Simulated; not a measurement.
BNH4OBrCl: several calculations on one system

### Relaxation

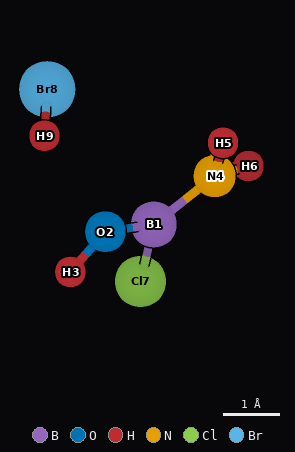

Starting structure of BNH4OBrCl. Style: ball-and-stick. Shown at a tilt.

The run was meant to prepare an end point of a later path (reaction) calculation, from a guessed geometry; whether the relaxed structure still is that end point isn't judged here.

Computed with an electronic-structure code, RKS PBE-D4/def2-SVP.

Input
```yaml
crystal:
  periodic: [false, false, false]
  atoms:
    - { symbol: B, position_ang: [-0.024607, -0.175552, 0.010641] }
    - { symbol: O, position_ang: [-0.033175, -0.546535, 1.358073] }
    - { symbol: H, position_ang: [-0.945738, -0.675327, 1.671737] }
    - { symbol: "N", position_ang: [1.185937, -0.101584, -0.688581] }
    - { symbol: H, position_ang: [2.083355, -0.246784, -0.22794] }
    - { symbol: H, position_ang: [1.243495, 0.240415, -1.644771] }
    - { symbol: Cl, position_ang: [-1.580819, 0.107376, -0.835339] }
    - { symbol: Br, position_ang: [0.348642, 2.87536, 1.068901] }
    - { symbol: H, position_ang: [0.30531, 1.57833, 1.832079] }
basis:
  gaussian: { orbitals: def2-SVP }
hamiltonian:
  xc: pbe
  dispersion: d4
relax:
  f_tol: 0.03
  max_steps: 50
output:
  orbitals: {}
```

Run as
```bash
dft run input.yaml --threads 4 --pin off --max-ram 5120MiB --backend cpu --events-out ev --progress --plain --runs-dir out
```

Question: What does the optimiser find from here?

Answer: The largest move after the best rigid fit is that of Cl7, 1.75 Å. Largest moves by element: Cl 1.75 Å, Br 1.52 Å, H 1.29 Å, O 0.92 Å, N 0.36 Å, B 0.24 Å. Some distances before and after: Br8–H9 1.506 → 1.466 Å, B1–O2 1.398 → 1.388 Å. Among the angles between lasting bonds that change: B1–O2–H3 110.6° → 113.1°. The energy falls by 5.56 kcal/mol in 18 accepted moves (19 points after the start). The largest force component goes from 0.95 to 0.026 eV/Å. The line search rejected the trial step at point 5 of the run, counted from 0.

The structure at the end:

```xyz
9

B    -0.1620   -0.3132   -0.1260
O    -0.5248    0.1887    1.1163
H    -1.3345   -0.2187    1.4707
N     0.9720    0.1803   -0.7777
H     1.5473    0.9193   -0.3668
H     1.2752   -0.1561   -1.6887
Cl   -1.1753   -1.5958   -0.8652
Br    1.5142    2.5315    1.9850
H     0.4704    1.5196    1.7972
```

After the run, drawn alike:

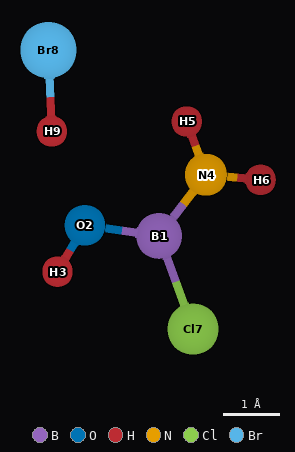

Limits of the set-up: the start holds two separate molecules, 2.2 Å apart at their closest, whose relative position is a soft coordinate.

### Relaxation

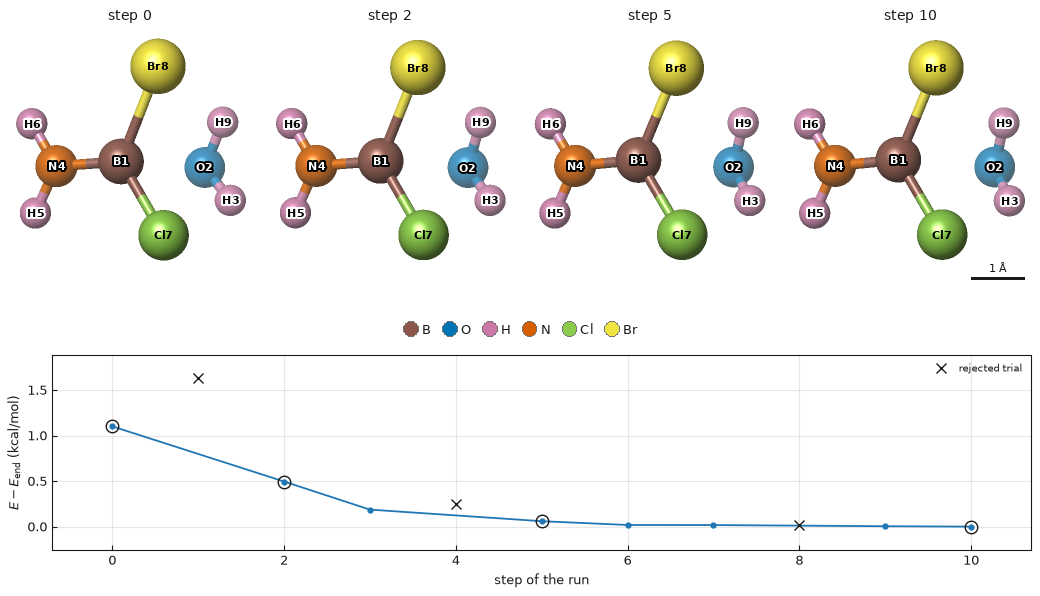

Frames of a relaxation of BNH4OBrCl, marked on the history of the run. A ball-and-stick model, seen at a tilt.

The run was meant to prepare an end point of a later path (reaction) calculation, from a guessed geometry; whether the relaxed structure still is that end point isn't judged here.

Method: RKS PBE-D4/def2-SVP. Set-up: no spin polarisation; force threshold 0.03 eV/Å; at most 50 steps.

### What happens along the run?

Over 7 accepted moves (10 points after the start) the energy falls by 1.10 kcal/mol. Largest force component: 0.78 eV/Å at the start, 0.0017 eV/Å at the end. The line search rejected the trial steps at points 1, 4, 8 of the run, counted from 0. The largest move after the best rigid fit is that of O2, 0.23 Å. Largest moves by element: O 0.23 Å, B 0.09 Å, Br 0.05 Å, H 0.05 Å, N 0.04 Å, Cl 0.03 Å. Near-neighbour distances that change, for instance: B1–Br8 2.016 → 1.949 Å, O2–H9 0.990 → 0.977 Å. From step 0 to 2: O2 moves most (0.08 Å), energy −0.61 kcal/mol. From step 2 to 5: O2 moves most (0.13 Å), energy −0.44 kcal/mol. From step 5 to 10: O2 moves most (0.02 Å), energy −0.06 kcal/mol.

Limits of the set-up: the start holds two separate molecules, 2.6 Å apart at their closest, whose relative position is a soft coordinate.

### Path

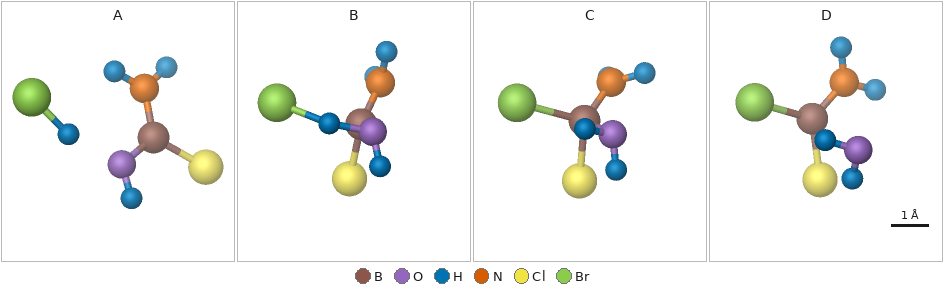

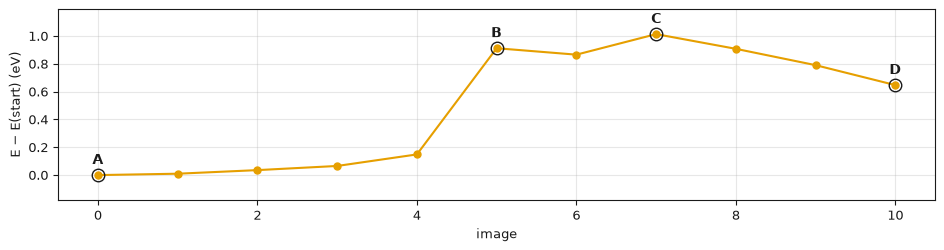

A nudged-elastic-band calculation for BNH$_{4}$OBrCl. Images are numbered from 0 (start) to 10 (end). Frames A to D are images 0, 5, 7, 10. A ball-and-stick model, seen at a tilt.

Method: RKS PBE-D4/def2-SVP. Set-up: 9 movable images; climbing image; force threshold 0.05 eV/Å; iteration limit 60; starting path through a guess of the saddle point.

What happens along the path, and what is the barrier?

The path has more than one stage, and so few images may leave a stage unresolved. Breaking: B–O (1.39 → 2.92 Å), Br–H (1.47 → 2.77 Å). Forming: B–Br (3.92 → 1.95 Å), H–O (1.80 → 0.98 Å). The highest point, image 7, lies 1.01 eV above the start and 0.37 eV above the end; the end is at +0.65 eV relative to the start. The profile has 2 maxima (images 5, 7) with a dip at image 6 (+0.87 eV), so the process runs in steps. The band converged in 21 iterations. The largest component of the band force went from 100 to 0.03 eV/Å. The climbing image converged on the top of the path. Its vibrational analysis gives one imaginary mode (297i cm⁻¹), as a transition state must have.

Wall time of the runs: PBE-D4/def2-SVP relaxation (2 runs, 9 atoms), 18 to 31 s each; PBE-D4/def2-SVP vibrational analysis, 40 s; PBE-D4/def2-SVP path search (9 atoms), 3.8 min. They ran on 4 threads of Arm Neoverse V1. The times give a sense of scale, and aren't a controlled comparison. The hosts were shared, and the program was a development build.
